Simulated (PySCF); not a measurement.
**NMR shielding calculation of C5H8O2**

- system: C5H8O2 (cyclopropylacetic acid), SMILES O=C(O)CC1CC1
- method: GIAO PBE0/pcSseg-1 NMR shielding, non-relativistic, gas phase (PySCF 2.14.0)

The geometry comes from this level: GFN2-xTB, MD frame at 6016.5 fs, 700 K. Figures and captions count atoms from 1; the log counts them from 0 in places.

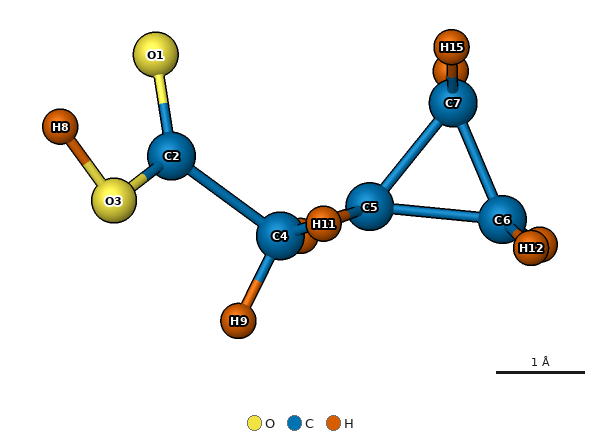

*The structure as given in the input (ball-and-stick view, seen at a tilt; atoms are numbered from 1 in the order of the input).*

Bond lengths as drawn: C–C 1.46 to 1.60 Å, C–H 1.03 to 1.10 Å, C–O 1.22 to 1.24 Å and H–O 1.09 Å.

**Key numbers**

```csv
quantity,value
outcome,converged
total energy,−345.300898 hartree
HOMO,−7.27 eV
LUMO,0.26 eV
dipole moment,1.89 D
"isotropic shielding, O",−87.9 to 84.1 ppm
"isotropic shielding, C",7.3 to 179.2 ppm
"isotropic shielding, H",21.6 to 32.1 ppm
hardware,"1 CPU thread, shared host"
wall time,17 s
peak memory,0.76 GiB
```

**The input**
```
{"job": {"kind": "nmr", "xc": "PBE0", "basis": "pcSseg-1", "pop": false}, "charge": 0, "multiplicity": 1}
O     -0.814632     2.252572     5.371326
C     -1.760113     2.898375     4.940809
O     -2.552021     3.453378     5.711607
C     -2.311346     2.875108     3.435657
C     -3.273852     1.703124     3.455073
C     -3.835442     0.835691     2.328248
C     -2.838478     0.257968     3.217814
H     -2.141713     3.152202     6.677515
H     -2.754161     3.871256     3.409154
H     -1.594302     2.987528     2.700744
H     -3.929003     1.950169     4.262511
H     -4.894929     0.605931     2.526249
H     -3.378486     1.017703     1.364745
H     -1.863334     0.264476     2.832721
H     -3.180501    -0.425443     4.005768
```

The first line tells a small driver script what to run in PySCF; the rest is the geometry in Å.

Command:
```bash
OMP_NUM_THREADS=1 python <driver script> task.json out
```

**What the program printed**
```
coarse grid: 12568 points
cycle   1  E = -345.0697899356  dE =  1.288e+00  |g| = 9.256e-01  |ddm| = 3.398e+00
cycle   2  E = -344.7203558770  dE =  3.494e-01  |g| = 1.648e+00  |ddm| = 1.701e+00
cycle   3  E = -345.2164889381  dE = -4.961e-01  |g| = 3.349e-01  |ddm| = 1.244e+00
cycle   4  E = -345.2370318806  dE = -2.054e-02  |g| = 7.017e-02  |ddm| = 2.364e-01
cycle   5  E = -345.2377526200  dE = -7.207e-04  |g| = 2.170e-02  |ddm| = 4.374e-02
cycle   6  E = -345.2378549530  dE = -1.023e-04  |g| = 4.696e-03  |ddm| = 1.869e-02
cycle   7  E = -345.2378594602  dE = -4.507e-06  |g| = 1.379e-03  |ddm| = 4.643e-03
final grid: 121432 points
cycle   8  E = -345.3008656318  dE = -2.985e-05  |g| = 1.267e-02  |ddm| = 2.902e-02
cycle   9  E = -345.3008225473  dE =  4.308e-05  |g| = 1.974e-02  |ddm| = 2.161e-02
cycle  10  E = -345.3008960742  dE = -7.353e-05  |g| = 3.085e-03  |ddm| = 1.364e-02
cycle  11  E = -345.3008978654  dE = -1.791e-06  |g| = 3.331e-04  |ddm| = 2.012e-03
cycle  12  E = -345.3008978808  dE = -1.549e-08  |g| = 1.511e-04  |ddm| = 2.862e-04
cycle  13  E = -345.3008978856  dE = -4.717e-09  |g| = 2.788e-05  |ddm| = 1.254e-04
cycle  14  E = -345.3008978857  dE = -1.658e-10  |g| = 5.878e-06  |ddm| = 2.838e-05
```

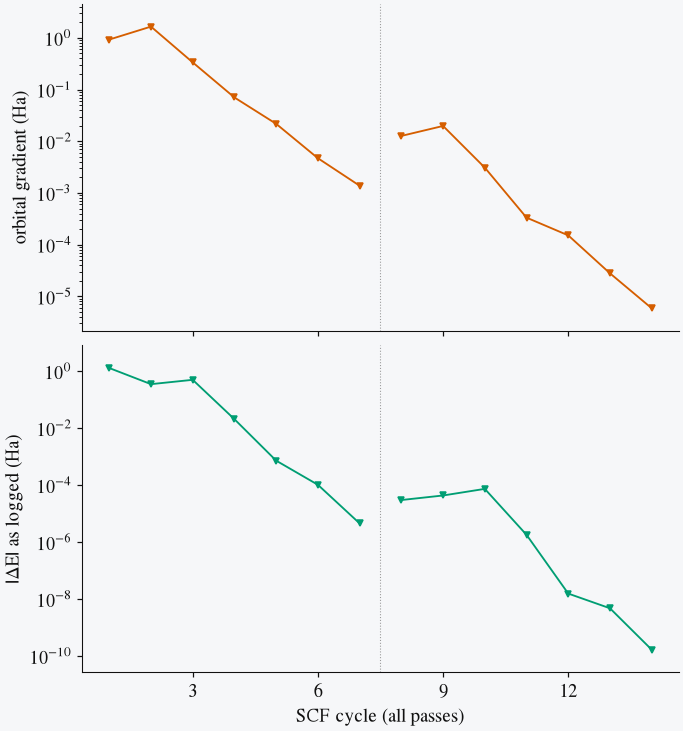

*Convergence of the self-consistent field: orbital gradient and size of the energy change against the SCF cycle. The dotted line marks the change from a coarse to the final integration grid.*

The first 7 cycles use a coarse grid, the final grid takes over at cycle 8, and the field converges after 14 cycles in all.

```
converged SCF energy = -345.3008978857

GIAO shielding tensors (ppm)
atom      isotropic    diamagn.    paramagn.     s11        s22        s33       span
  0 O      -87.871     404.114    -491.985   -257.347   -178.056    171.791    429.137
  1 C        7.251     262.353    -255.102    -92.416     25.697     88.472    180.887
  2 O       84.096     388.241    -304.145      2.084     48.797    201.407    199.323
  3 C      147.882     230.498     -82.616    125.228    150.012    168.405     43.178
  4 C      174.838     258.578     -83.740    130.789    162.197    231.527    100.738
  5 C      176.930     252.212     -75.282    161.981    169.909    198.901     36.920
  6 C      179.183     240.039     -60.856    160.112    171.947    205.490     45.378
  7 H       21.563      19.973       1.591     18.235     18.510     27.944      9.709
  8 H       29.020      25.917       3.103     25.573     27.928     33.560      7.986
  9 H       31.394      31.383       0.010     27.867     28.925     37.390      9.523
 10 H       31.076      30.947       0.129     22.774     31.226     39.229     16.455
 11 H       30.154      28.924       1.231     24.210     26.098     40.155     15.945
 12 H       30.677      33.006      -2.330     24.959     27.510     39.561     14.602
 13 H       32.069      32.899      -0.831     27.122     28.329     40.755     13.633
 14 H       30.366      28.807       1.558     25.331     26.035     39.731     14.400
```

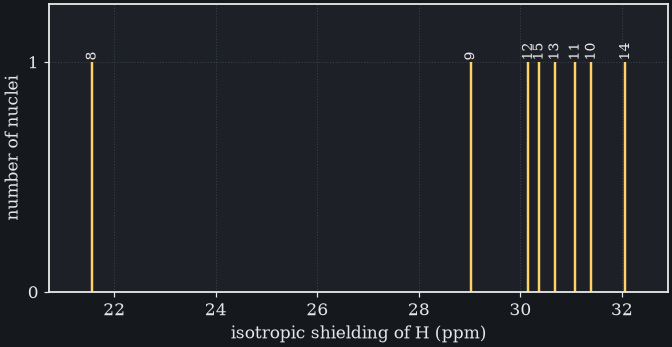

*Isotropic shieldings of the hydrogen nuclei in this fixed geometry, labelled by atom number; shielding grows to the right, so chemical shift grows to the left.*

The least shielded is H8 (21.6 ppm), the most shielded H14 (32.1 ppm).

Hardware used: one thread of Arm Neoverse V1. The machine was shared with other jobs.
